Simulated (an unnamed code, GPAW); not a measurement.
# 2H-WS2 bilayer, AA: simulated STM images, part 2 of 3

What would a tunnelling microscope show on 2H-WS2 bilayer, AA?

GPAW 26.7.0 and the unnamed code; unnamed-code plane waves; layer without images along its normal, relaxation of atoms and in-plane cell, with D3(BJ) dispersion (the session's first sound run).

So far. Step 2 (Relaxation): The relaxation lowered the energy of the cell by 1.08 eV.

### Step 3. Plane waves, PBE

With the geometry fixed, the planar mean of the potential gives the vacuum level on each side.

This step: GPAW, PAW setups; slab in vacuum (GPAW 26.7.0).

The cell differs from the one that the last finished run ended in (c 43.702 → 25.823 Å).

The input, run.py:

```python
import json
import numpy as np
from ase import Atoms
from ase.dft.stm import STM
from gpaw import GPAW, PW

slab = Atoms(
    ['S', 'W', 'S', 'S', 'W', 'S'],
    positions=[
        [-0.00000, 1.82271, 8.00000],
        [-0.00000, -0.00000, 9.57666],
        [-0.00000, 1.82271, 11.15176],
        [-0.00000, 1.82271, 14.67115],
        [-0.00000, -0.00000, 16.24625],
        [-0.00000, 1.82271, 17.82291]],
    cell=[[3.15703, -0.0, 0.0], [-1.57851, 2.73407, 0.0], [0.0, 0.0, 25.8229]],
    pbc=[True, True, False])

slab.calc = GPAW(mode=PW(400), xc='PBE', kpts={'size': (12, 12, 1), 'gamma': True},
                 occupations={'name': 'fermi-dirac', 'width': 0.05}, nbands='140%',
                 convergence={'density': 1e-05}, maxiter=200,
                 poissonsolver={'dipolelayer': 'xy'},
                 symmetry={'tolerance': 1e-3}, txt='slab.txt')
result = {}
energy = slab.get_potential_energy()
fermi = slab.calc.get_fermi_level()
v = slab.calc.get_electrostatic_potential().mean((0, 1)) - fermi
n = slab.calc.get_pseudo_density().mean((0, 1))
L = slab.cell[2, 2]
z = np.arange(len(v)) * L / len(v)
low, high = slab.positions[:, 2].min(), slab.positions[:, 2].max()
below, above = np.interp([low - 5.8, high + 5.8], z, v)
slopes = [np.interp(x, z, np.gradient(v, z)) for x in (low - 5.8, high + 5.8)]
eps = np.array([[slab.calc.get_eigenvalues(k, s) for k in range(len(slab.calc.get_ibz_k_points()))]
                for s in range(slab.calc.get_number_of_spins())]) - fermi
top, bottom = eps[eps < 0].max(), eps[eps > 0].min()
dipole = slab.get_dipole_moment()[2]
print(f'energy {energy:.4f} eV, Fermi level {fermi:.4f} eV, dipole {dipole:.5f} e A')
print(f'potential 5.8 A off the faces, from the Fermi level: lower {below:.4f} eV, upper {above:.4f} eV')
print(f'slope of the potential there: lower {slopes[0]:.5f}, upper {slopes[1]:.5f} eV/A')
print(f'nearest levels on the mesh: {top:.4f} and {bottom:.4f} eV')
print('magnetic moment', round(slab.get_magnetic_moment(), 3))
result.update(energy=energy, fermi=fermi, dipole=dipole, below=below, above=above, slopes=slopes, edges=[top, bottom],
              z=z.tolist(), v=v.tolist(), n=n.tolist(), positions=slab.positions.tolist(),
              forces=slab.get_forces(apply_constraint=False).tolist(), moments=slab.get_magnetic_moments().tolist())

# Images need the states of the whole zone, up to time reversal
slab.calc = slab.calc.fixed_density(symmetry={'point_group': False}, txt='states.txt',
                                    convergence={'bands': 'CBM+2.3'})
stm = STM(slab)
result['stm'] = []
for bias in [-1.5, 2.0]:
    height = high + 3.5
    current = stm.get_averaged_current(bias, height)
    x, y, h = stm.scan(bias, current)
    i, f = divmod(height / L * stm.ldos.shape[2], 1)
    I = abs((1 - f) * stm.ldos[:, :, int(i)] + f * stm.ldos[:, :, int(i) + 1])
    print(f'bias {bias} V: mean current at 3.5 A {current:.4e}, corrugation {np.ptp(h):.4f} A')
    result['stm'].append(dict(bias=bias, current=current, h=(h - high).tolist(), I=I.tolist()))
json.dump(result, open('result.json', 'w'))
```

Run with:

```
$ OMP_NUM_THREADS=1 OPENBLAS_NUM_THREADS=1 python run.py
```

Log:

```text
energy -44.3970 eV, Fermi level 1.9240 eV, dipole 0.00027 e A
potential 5.8 A off the faces, from the Fermi level: lower 4.7159 eV, upper 4.7117 eV
slope of the potential there: lower -0.00002, upper 0.00002 eV/A
nearest levels on the mesh: -0.7924 and 0.8595 eV
magnetic moment 0.0
bias -1.5 V: mean current at 3.5 A 5.0204e-06, corrugation 0.1045 A
bias 2.0 V: mean current at 3.5 A 8.8360e-05, corrugation 0.0142 A
```

This step gave:

| Quantity | Value |
| --- | --- |
| dipole along the normal | 2.73e-4 e·Å |
| levels nearest the Fermi level on the mesh | -0.7924, 0.8595 eV from the Fermi level |
| upper work function | 4.712 eV |
| lower work function | 4.716 eV |
| corrugation -1.5 | 0.1045 Å |
| corrugation 2 | 0.01423 Å |
| upper ionisation energy | 5.504 eV |

The electrostatic potential energy of an electron (without an applied field's), less the Fermi level, planar mean oscillates, so the rows of the table below give means over windows of 2 Å about each position, cut where the curve ends. Its maxima inside the range that stand out by 2 % of the span (Å: eV): 8.7: -7.28, 10.4: -7.32, 12.9: 4.23, 15.4: -7.32, 17.1: -7.29. Its minima: 8.0: -19.9, 9.6: -24.9, 11.2: -19.9, 14.6: -19.9, 16.2: -24.9, 17.9: -19.9.

The electrostatic potential energy of an electron (without an applied field's), less the Fermi level, planar mean by z; means over each step:

```
z (Å)  electrostatic potential energy of an electron (without an applied field's), less the Fermi level, planar mean (eV)
    0                                                                                                                4.72
    2                                                                                                                4.72
    4                                                                                                                4.72
    6                                                                                                                4.36
    8                                                                                                               -9.39
   10                                                                                                               -15.6
   12                                                                                                               -3.40
   14                                                                                                               -5.14
   16                                                                                                               -15.1
   18                                                                                                               -8.25
   20                                                                                                                4.51
   22                                                                                                                4.71
   24                                                                                                                4.71
```

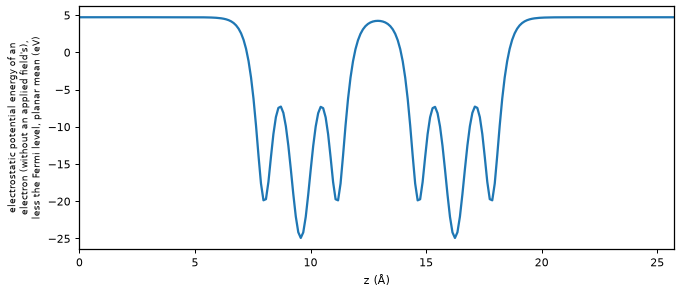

Electrostatic potential energy of an electron (without an applied field's), less the Fermi level, planar mean, plotted against z.

Pseudo valence density, planar mean against z:

```
z (Å)  pseudo valence density, planar mean (e/Å³)
    4                                      1.2e-5
    6                                     0.00518
    8                                       0.412
   10                                       0.859
   12                                       0.185
   14                                       0.274
   16                                        1.18
   18                                       0.413
   20                                     0.00294
   22                                      7.5e-6
```

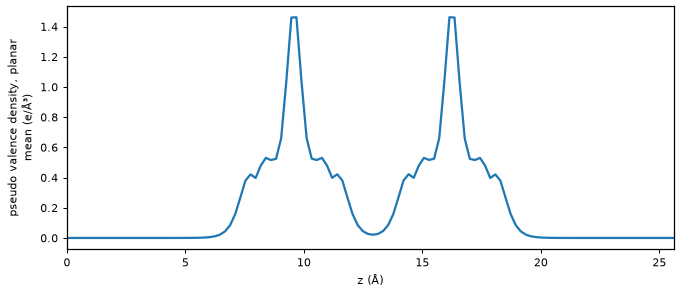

Pseudo valence density, planar mean against z.

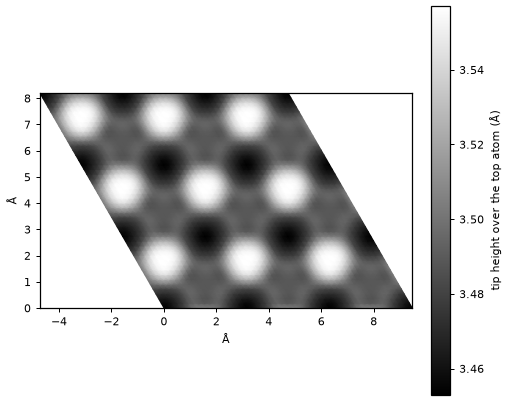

Tip height over the top atom over a1 and a2. Sample bias -1.5 V, constant current at the mean current 3.5 Å over the top atom. The cell is repeated, with its origin at the lower left corner.

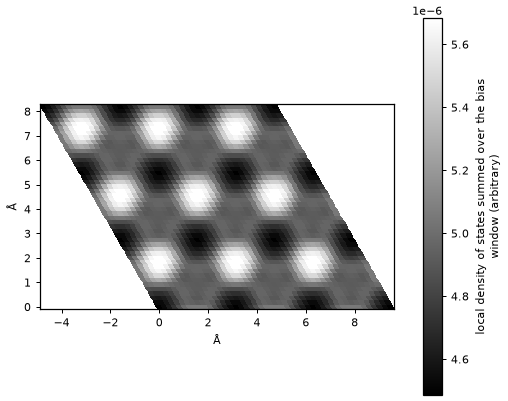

Local density of states summed over the bias window over a1 and a2. Sample bias -1.5 V, constant height 3.5 Å over the top atom. The cell is repeated, with its origin at the lower left corner.

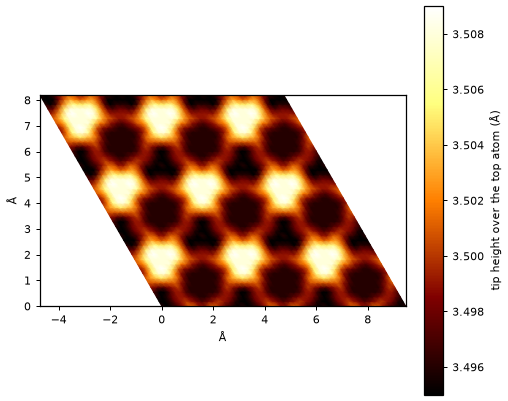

Tip height over the top atom over a1 and a2. Sample bias 2 V, constant current at the mean current 3.5 Å over the top atom. The cell is repeated, with its origin at the lower left corner.

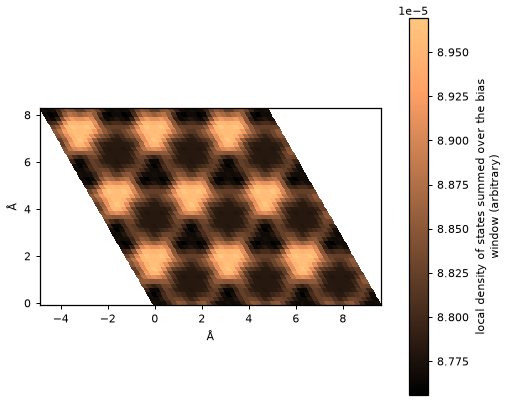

Local density of states summed over the bias window over a1 and a2. Sample bias 2 V, constant height 3.5 Å over the top atom. The cell is repeated, with its origin at the lower left corner.

Force by atom:

```
atom  x (eV/Å)  y (eV/Å)  z (eV/Å)   size
  S1     0.000     0.000    -0.130  0.130
  W2     0.000     0.000    -0.053  0.053
  S3     0.000     0.000     0.019  0.019
  S4     0.000     0.000    -0.019  0.019
  W5     0.000     0.000     0.053  0.053
  S6     0.000     0.000     0.130  0.130
```

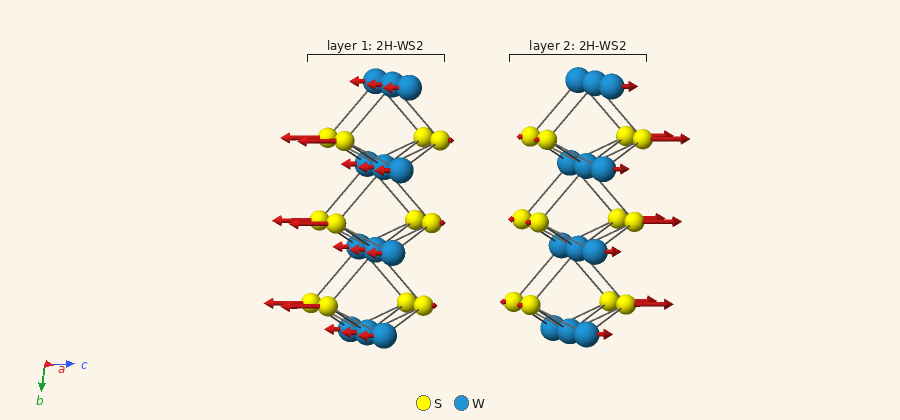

Force as arrows, the longest 0.130 eV/Å. Bonds to atoms that aren't drawn are left out. 2×3×1 cells are drawn. Some periodic images of atoms are drawn too.

The layer is gapped, so the Fermi level lies somewhere inside the gap, set by smearing and numerics, and these work functions are no property of the material; the band edges below the vacuum level are. The potential is flat to 1.6e-5 eV/Å where it is read, so the vacuum is wide enough. The geometry is the other program's minimum (found with a dispersion term); here the largest force on a free atom is 0.13 eV/Å.

[end of part 2 of 3]

[Logs are printed without paths, hosts, clocks, repeated set-up lines and the standing remarks that a program may print on its own settings, such as how far it seeks lower states.]

[Hosts, paths, dates, database ids (printed as entryN), source tags and the programs' standing remarks are cut or masked in the printed files.]
